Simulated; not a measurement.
# Counting the atoms in a cell of NaI

NaI, cubic, space group F4̄3m (No. 216), a = 7.059 Å. Cell and atoms were relaxed with PBEsol.

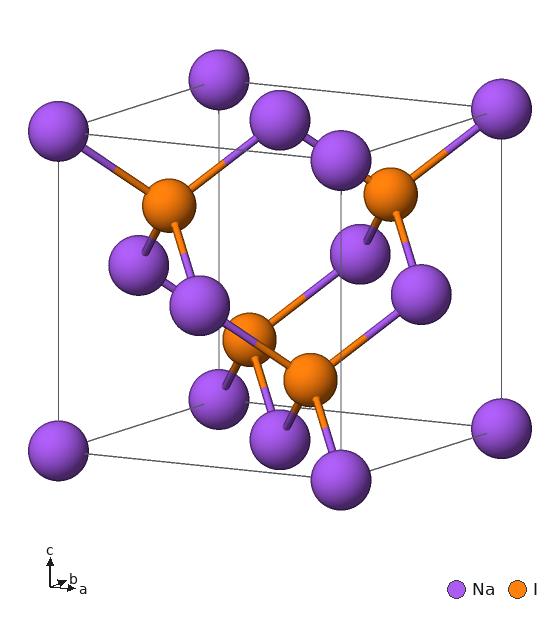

The picture shows more atoms than one cell owns: a corner is shared by eight cells, an edge by four and a face by two. That gives:

```
element        place  drawn  share of each  atoms
     Na  at a corner      8            1/8      1
     Na    on a face      6            1/2      3
      I       inside      4              1      4
```

So the cell holds 4 Na and 4 I, which is four formula units of NaI.

Its volume is 351.68 Å³ and the atoms in it weigh 599.58 u, so the density is 599.58 × 1.6605 / 351.68 = 2.83 g/cm³.

The structure was constructed for the calculation and doesn't come from an experiment.

Run time: 7.2 s on 4 threads of Intel Xeon 6975P-C (Granite Rapids), shared host (cell relaxation, PBEsol, NaI, 2 atoms, k-mesh 6×6×6, cutoff 420 eV).
